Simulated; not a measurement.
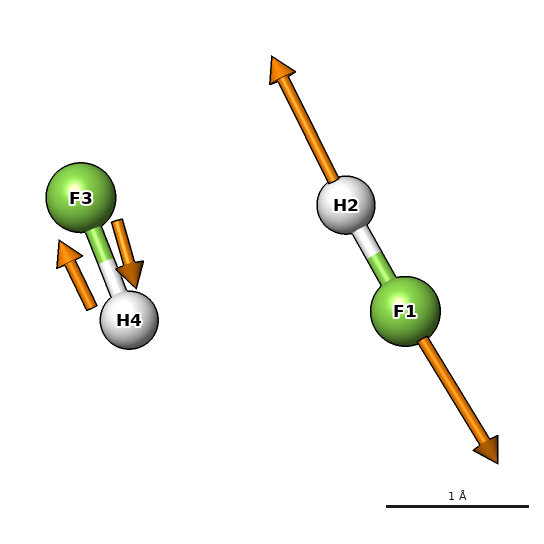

Arrows show the forces on the atoms, 0.3 Å of arrow for 1 eV/Å; forces under a tenth of the largest aren't drawn. Level of theory: RHF/def2-SVP.

Question: Which bond do the forces act along most?

Answer: F1–H2, now 0.864 Å: the forces push its atoms apart, so a first step downhill lengthens it.

List the force components in the frame of the picture (x right, y up, z towards the viewer), in eV/Å.

```
atom     Fx     Fy     Fz
  F1   1.80  −2.97   0.26
  H2  −1.48   2.97  −0.37
  F3   0.47  −1.63   0.22
  H4  −0.79   1.63  −0.11
```
